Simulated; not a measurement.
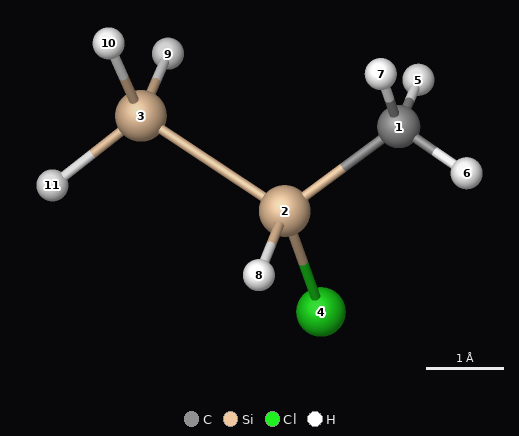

Fig. 1: The input geometry (ball-and-stick view, seen at a tilt; atoms are numbered from 1 in the order of the input). Bond lengths as drawn: Cl–Si 2.10 Å, C–H 1.11 Å, C–Si 1.88 Å, H–Si 1.50 to 1.51 Å and Si–Si 2.35 Å.

**Run report: CH7ClSi2, geometry relaxation**

CH7ClSi2, SMILES C[SiH]([SiH3])Cl, computed with RKS B3LYP-D4/def2-SVP.

Figures and captions count atoms from 1; the log counts them from 0 in places.

## Input file
```yaml
crystal:
  periodic: [false, false, false]
  atoms:
    - { symbol: C, position_ang: [-0.857252, 1.511258, -0.18096] }
    - { symbol: Si, position_ang: [-0.28592, -0.190428, -0.751875] }
    - { symbol: Si, position_ang: [1.185528, -1.192628, 0.784445] }
    - { symbol: Cl, position_ang: [-1.9522, -1.460174, -0.919025] }
    - { symbol: H, position_ang: [-1.335996, 1.448393, 0.816974] }
    - { symbol: H, position_ang: [-1.586419, 1.944018, -0.894631] }
    - { symbol: H, position_ang: [0.014264, 2.194767, -0.108792] }
    - { symbol: H, position_ang: [0.352819, -0.101195, -2.112491] }
    - { symbol: H, position_ang: [0.519242, -1.290782, 2.130862] }
    - { symbol: H, position_ang: [2.428583, -0.350312, 0.926645] }
    - { symbol: H, position_ang: [1.58275, -2.569916, 0.329448] }
basis:
  gaussian: { orbitals: def2-SVP }
hamiltonian:
  xc: { name: B3LYP }
  dispersion: d4
output:
  forces: true
relax:
  f_tol: 0.003
  max_steps: 120
```

Machine: 1 thread of Arm Neoverse V2, 24 GiB of memory available, shared host.

Run as:
```bash
dft run input.yaml --threads 1 --pin off --max-ram 2560MiB --backend cpu --events-out ev --progress --plain --runs-dir out
```

## Log
```
The last accepted step is kept in [file] (removed where the run ends without a failure and the disk answers)
Engine: dft, aarch64-unknown-linux-gnu
Functional definition: B3LYP
  parameter a0 = 0.2
  parameter ax = 0.72
  parameter ac = 0.81
  exchange = (1 - a0 - ax)*slater_x + ax*b88_x + a0*exact_x
  correlation = (1 - ac)*vwn_rpa_c + ac*lyp_c
1070 factors; integrals over basis functions are off by at most 3.0e-4 eV
mean field evaluation 1: about -29417.6333 eV, gradient 4.4e1 eV
mean field evaluation 2: about -29415.0221 eV, gradient 5.1e1 eV
mean field evaluation 4: about -29422.3856 eV, gradient 1.5e0 eV
mean field evaluation 8: about -29422.3941 eV, gradient 7.8e-3 eV
mean field -29422.39412965 eV, -1081.2530410496 hartree, gradient 8.2e-5 eV, S^2 0.000000; 0 other end points of the search recorded, 0 dependent functions left out
the calculation of the forces begins
reference -29422.39440817 eV, -1081.2530512850 hartree; 29, 29 occupied and 74, 74 virtual orbitals, 1070 factors
relax step   1: F+E_penalty+E_count = -29422.81928544 eV  Δ(F+E_penalty+E_count) = +0.000e0 eV  max|allowed force component| = 2.257e-1 eV/Å  Δτ_max = 0.0000 Å  (23 SCF iters, accepted)
these checks for a lower state are left out or cut short: starts, cluster_reference, orbital_swaps, neighbouring_geometries, increment
1070 factors; integrals over basis functions are off by at most 2.9e-4 eV
mean field evaluation 16: about -29422.3997 eV, gradient 1.7e-3 eV
mean field -29422.40207947 eV, -1081.2533332002 hartree, gradient 3.8e-5 eV, S^2 0.000000; 0 other end points of the search recorded, 0 dependent functions left out
the calculation of the forces begins
reference -29422.40235713 eV, -1081.2533434038 hartree; 29, 29 occupied and 74, 74 virtual orbitals, 1070 factors
relax step   2: F+E_penalty+E_count = -29422.82792585 eV  Δ(F+E_penalty+E_count) = -8.640e-3 eV  max|allowed force component| = 6.043e-2 eV/Å  Δτ_max = 0.0142 Å  (24 SCF iters, accepted)
these checks for a lower state are left out or cut short: starts, cluster_reference, orbital_swaps, neighbouring_geometries, increment
1070 factors; integrals over basis functions are off by at most 2.8e-4 eV
mean field -29422.40247354 eV, -1081.2533476821 hartree, gradient 8.5e-6 eV, S^2 0.000000; 0 other end points of the search recorded, 0 dependent functions left out
the calculation of the forces begins
reference -29422.40275091 eV, -1081.2533578749 hartree; 29, 29 occupied and 74, 74 virtual orbitals, 1070 factors
relax step   3: F+E_penalty+E_count = -29422.82856561 eV  Δ(F+E_penalty+E_count) = -6.398e-4 eV  max|allowed force component| = 2.462e-2 eV/Å  Δτ_max = 0.0109 Å  (23 SCF iters, accepted)
these checks for a lower state are left out or cut short: starts, cluster_reference, orbital_swaps, neighbouring_geometries, increment
1070 factors; integrals over basis functions are off by at most 2.8e-4 eV
mean field -29422.40253313 eV, -1081.2533498716 hartree, gradient 7.6e-6 eV, S^2 0.000000; 0 other end points of the search recorded, 0 dependent functions left out
the calculation of the forces begins
reference -29422.40281042 eV, -1081.2533600619 hartree; 29, 29 occupied and 74, 74 virtual orbitals, 1070 factors
relax step   4: F+E_penalty+E_count = -29422.82871701 eV  Δ(F+E_penalty+E_count) = -1.514e-4 eV  max|allowed force component| = 8.719e-3 eV/Å  Δτ_max = 0.0056 Å  (22 SCF iters, accepted)
these checks for a lower state are left out or cut short: starts, cluster_reference, orbital_swaps, neighbouring_geometries, increment
1070 factors; integrals over basis functions are off by at most 2.8e-4 eV
mean field evaluation 32: about -29422.3996 eV, gradient 2.7e-1 eV
mean field -29422.40260361 eV, -1081.2533524620 hartree, gradient 2.3e-5 eV, S^2 0.000000; 0 other end points of the search recorded, 0 dependent functions left out
the calculation of the forces begins
reference -29422.40288079 eV, -1081.2533626480 hartree; 29, 29 occupied and 74, 74 virtual orbitals, 1070 factors
relax step   5: F+E_penalty+E_count = -29422.82879256 eV  Δ(F+E_penalty+E_count) = -7.555e-5 eV  max|allowed force component| = 5.892e-3 eV/Å  Δτ_max = 0.0097 Å  (21 SCF iters, accepted)
these checks for a lower state are left out or cut short: starts, cluster_reference, orbital_swaps, neighbouring_geometries, increment
1070 factors; integrals over basis functions are off by at most 2.8e-4 eV
mean field -29422.40259036 eV, -1081.2533519750 hartree, gradient 9.2e-6 eV, S^2 0.000000; 0 other end points of the search recorded, 0 dependent functions left out
the calculation of the forces begins
reference -29422.40286748 eV, -1081.2533621590 hartree; 29, 29 occupied and 74, 74 virtual orbitals, 1070 factors
relax step   6: F+E_penalty+E_count = -29422.82880740 eV  Δ(F+E_penalty+E_count) = -1.484e-5 eV  max|allowed force component| = 7.204e-4 eV/Å  Δτ_max = 0.0058 Å  (21 SCF iters, accepted)
these checks for a lower state are left out or cut short: starts, cluster_reference, orbital_swaps, neighbouring_geometries, increment
1070 factors; integrals over basis functions are off by at most 2.8e-4 eV
mean field -29422.40259285 eV, -1081.2533520666 hartree, gradient 8.0e-5 eV, S^2 0.000000; 0 other end points of the search recorded, 0 dependent functions left out
the calculation of the forces begins
reference -29422.40286993 eV, -1081.2533622491 hartree; 29, 29 occupied and 74, 74 virtual orbitals, 1070 factors
relax step   7: F+E_penalty+E_count = -29422.82881163 eV  Δ(F+E_penalty+E_count) = -4.236e-6 eV  max|allowed force component| = 1.135e-3 eV/Å  Δτ_max = 0.0050 Å  (18 SCF iters, accepted)
```

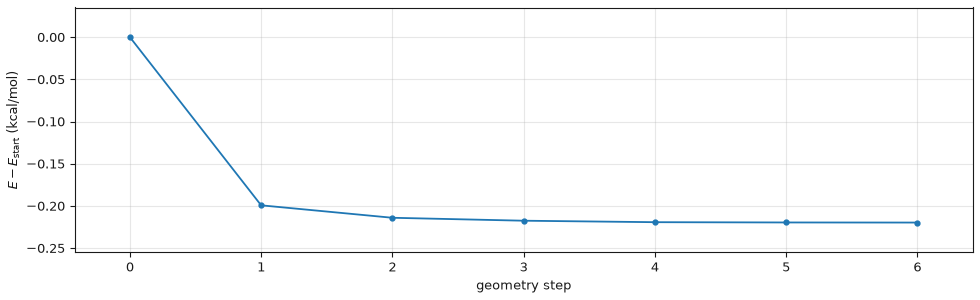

Fig. 2: Progress of the relaxation, step by step (the first geometry is step 0 here and step 1 in the log).

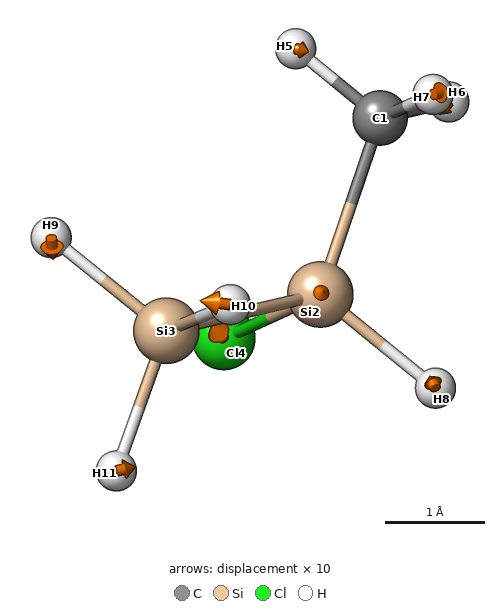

Fig. 3: The starting structure with the displacements as orange arrows, magnified 10 times (ball-and-stick view, seen at a tilt). The two geometries are laid on each other by the best rigid fit. The energy falls by 0.22 kcal/mol in 6 geometry steps. The largest force component goes from 0.23 to 0.0011 eV/Å. The atom that moves furthest after the best rigid fit is H10 (0.032 Å). By element the largest moves are H 0.032 Å, Cl 0.029 Å, Si 0.014 Å, C 0.006 Å. Distances before and after: Si2–H8 1.506 → 1.492 Å, Si3–H10 1.508 → 1.495 Å, Si3–H11 1.504 → 1.492 Å, C1–H5 1.109 → 1.101 Å. (Atoms are counted from 1 in the order of the input.)

```
1070 factors; integrals over basis functions are off by at most 2.8e-4 eV
mean field -29422.40259285 eV, -1081.2533520666 hartree, gradient 8.0e-5 eV, S^2 0.000000; 1 other end points of the search recorded, 0 dependent functions left out
the calculation of the forces begins
reference -29422.40286993 eV, -1081.2533622491 hartree; 29, 29 occupied and 74, 74 virtual orbitals, 1070 factors
Total energy: -29422.82908871 eV, -1081.2690255004 hartree
Atom 0 at    -0.853907     1.513024    -0.185605 Å, force    -0.001090    -0.001135    -0.000236 eV/Å
Atom 1 at    -0.274648    -0.183686    -0.746661 Å, force    -0.000035     0.000056     0.000624 eV/Å
Atom 2 at     1.191801    -1.193271     0.786158 Å, force    -0.000059    -0.000399     0.000066 eV/Å
Atom 3 at    -1.939491    -1.454379    -0.893890 Å, force    -0.000256     0.000002     0.000045 eV/Å
Atom 4 at    -1.327363     1.456149     0.806853 Å, force     0.000046     0.000160     0.000310 eV/Å
Atom 5 at    -1.587177     1.926479    -0.896092 Å, force     0.000202     0.000312     0.000101 eV/Å
Atom 6 at     0.000892     2.207097    -0.124984 Å, force     0.000654     0.000108    -0.000496 eV/Å
Atom 7 at     0.336928    -0.097895    -2.104565 Å, force     0.000522     0.000391    -0.000206 eV/Å
Atom 8 at     0.511385    -1.309195     2.109936 Å, force     0.000200     0.000063    -0.000310 eV/Å
Atom 9 at     2.426564    -0.367140     0.953961 Å, force    -0.000084     0.000038     0.000025 eV/Å
Atom 10 at     1.580414    -2.554183     0.315489 Å, force    -0.000100     0.000403     0.000076 eV/Å
Dipole moment:     0.171072     0.328484     0.059178 e Å
```

## Trajectory as extended XYZ (Å, eV, eV/Å), 7 frames, from step=1 to step=7
```
11
Properties=species:S:1:pos:R:3:forces:R:3 step=1 energy=-29422.81929
C    -0.8573    1.5113   -0.1810   -0.0310   0.0983   0.0569
Si   -0.2859   -0.1904   -0.7519    0.0779   0.0377  -0.1564
Si    1.1855   -1.1926    0.7844    0.1323  -0.0677   0.1390
Cl   -1.9522   -1.4602   -0.9190    0.0450   0.0439   0.0029
H    -1.3360    1.4484    0.8170    0.0964   0.0228  -0.2257
H    -1.5864    1.9440   -0.8946    0.1488  -0.0837   0.1501
H     0.0143    2.1948   -0.1088   -0.1917  -0.1261  -0.0183
H     0.3528   -0.1012   -2.1125   -0.1242  -0.0077   0.2038
H     0.5192   -1.2908    2.1309    0.0914   0.0099  -0.1973
H     2.4286   -0.3503    0.9266   -0.1796  -0.1281  -0.0163
H     1.5828   -2.5699    0.3294   -0.0653   0.2007   0.0614
11
Properties=species:S:1:pos:R:3:forces:R:3 step=2 energy=-29422.82793
C    -0.8553    1.5089   -0.1825    0.0099   0.0236   0.0267
Si   -0.2779   -0.1890   -0.7492   -0.0071   0.0516  -0.0603
Si    1.1883   -1.1922    0.7873    0.0504  -0.0228   0.0326
Cl   -1.9448   -1.4527   -0.9167   -0.0057  -0.0112   0.0105
H    -1.3327    1.4482    0.8101    0.0249   0.0054  -0.0590
H    -1.5838    1.9342   -0.8933    0.0384  -0.0300   0.0319
H     0.0064    2.1968   -0.1129   -0.0535  -0.0318  -0.0041
H     0.3403   -0.0968   -2.1076   -0.0133  -0.0050   0.0604
H     0.5224   -1.2932    2.1229    0.0143   0.0065  -0.0513
H     2.4260   -0.3603    0.9325   -0.0425  -0.0326   0.0000
H     1.5766   -2.5607    0.3300   -0.0159   0.0464   0.0125
11
Properties=species:S:1:pos:R:3:forces:R:3 step=3 energy=-29422.82857
C    -0.8550    1.5096   -0.1822    0.0009  -0.0122  -0.0025
Si   -0.2791   -0.1873   -0.7475    0.0246   0.0133   0.0091
Si    1.1911   -1.1923    0.7842   -0.0144   0.0057   0.0031
Cl   -1.9443   -1.4549   -0.9076    0.0026   0.0022   0.0002
H    -1.3349    1.4506    0.8068   -0.0042  -0.0021   0.0064
H    -1.5811    1.9305   -0.8951   -0.0084   0.0041  -0.0069
H     0.0028    2.1989   -0.1124    0.0052   0.0005  -0.0024
H     0.3448   -0.0968   -2.0990   -0.0129  -0.0002  -0.0178
H     0.5187   -1.2915    2.1127   -0.0005  -0.0064   0.0130
H     2.4272   -0.3656    0.9347    0.0068   0.0036   0.0021
H     1.5753   -2.5581    0.3261    0.0004  -0.0084  -0.0045
11
Properties=species:S:1:pos:R:3:forces:R:3 step=4 energy=-29422.82872
C    -0.8549    1.5098   -0.1829    0.0044  -0.0044  -0.0024
Si   -0.2757   -0.1855   -0.7486    0.0006   0.0053   0.0087
Si    1.1901   -1.1930    0.7861    0.0013   0.0065  -0.0058
Cl   -1.9407   -1.4535   -0.9071   -0.0057  -0.0056   0.0004
H    -1.3319    1.4500    0.8076   -0.0026  -0.0016   0.0045
H    -1.5843    1.9283   -0.8941   -0.0043   0.0015  -0.0046
H     0.0014    2.2014   -0.1160    0.0034   0.0044  -0.0002
H     0.3417   -0.0948   -2.1033    0.0009  -0.0005  -0.0050
H     0.5192   -1.2943    2.1156   -0.0053  -0.0008   0.0026
H     2.4268   -0.3669    0.9370    0.0072   0.0001   0.0050
H     1.5736   -2.5586    0.3264    0.0001  -0.0048  -0.0033
11
Properties=species:S:1:pos:R:3:forces:R:3 step=5 energy=-29422.82879
C    -0.8551    1.5118   -0.1845    0.0015   0.0012   0.0027
Si   -0.2740   -0.1837   -0.7470   -0.0008   0.0014  -0.0059
Si    1.1920   -1.1933    0.7861   -0.0002   0.0015   0.0000
Cl   -1.9390   -1.4535   -0.9000    0.0020  -0.0008   0.0013
H    -1.3309    1.4522    0.8067    0.0001   0.0025  -0.0001
H    -1.5870    1.9262   -0.8958   -0.0001  -0.0005   0.0001
H    -0.0009    2.2064   -0.1204   -0.0015  -0.0022   0.0000
H     0.3403   -0.0950   -2.1037   -0.0006  -0.0014   0.0008
H     0.5157   -1.2997    2.1127   -0.0001  -0.0011   0.0005
H     2.4302   -0.3705    0.9453   -0.0002  -0.0007   0.0011
H     1.5742   -2.5579    0.3211   -0.0002   0.0001  -0.0005
11
Properties=species:S:1:pos:R:3:forces:R:3 step=6 energy=-29422.82881
C    -0.8544    1.5124   -0.1850    0.0002  -0.0002  -0.0006
Si   -0.2744   -0.1837   -0.7470   -0.0003   0.0003   0.0004
Si    1.1918   -1.1932    0.7861    0.0001   0.0000  -0.0004
Cl   -1.9394   -1.4539   -0.8964    0.0004  -0.0007   0.0001
H    -1.3293    1.4542    0.8067    0.0000   0.0006   0.0005
H    -1.5867    1.9265   -0.8961   -0.0001   0.0005   0.0001
H     0.0001    2.2066   -0.1224    0.0000  -0.0005  -0.0005
H     0.3385   -0.0969   -2.1043   -0.0003   0.0002   0.0000
H     0.5134   -1.3048    2.1113   -0.0001  -0.0003  -0.0003
H     2.4281   -0.3685    0.9499    0.0002   0.0001   0.0007
H     1.5776   -2.5557    0.3179   -0.0002   0.0000  -0.0001
11
Properties=species:S:1:pos:R:3:forces:R:3 step=7 energy=-29422.82881
C    -0.8539    1.5130   -0.1856   -0.0011  -0.0011  -0.0002
Si   -0.2746   -0.1837   -0.7467    0.0000   0.0001   0.0006
Si    1.1918   -1.1933    0.7862   -0.0001  -0.0004   0.0001
Cl   -1.9395   -1.4544   -0.8939   -0.0003   0.0000   0.0000
H    -1.3274    1.4561    0.8069    0.0000   0.0002   0.0003
H    -1.5872    1.9265   -0.8961    0.0002   0.0003   0.0001
H     0.0009    2.2071   -0.1250    0.0007   0.0001  -0.0005
H     0.3369   -0.0979   -2.1046    0.0005   0.0004  -0.0002
H     0.5114   -1.3092    2.1099    0.0002   0.0001  -0.0003
H     2.4266   -0.3671    0.9540   -0.0001   0.0000   0.0000
H     1.5804   -2.5542    0.3155   -0.0001   0.0004   0.0001
```

## Key numbers

- outcome: converged
- total energy: −29422.8291 eV
- mean-field energy: −29422.4029 eV
- largest force (length of the vector) at the end: 0.002 eV/Å
- wall time: 36 s
- peak memory: 0.22 GiB
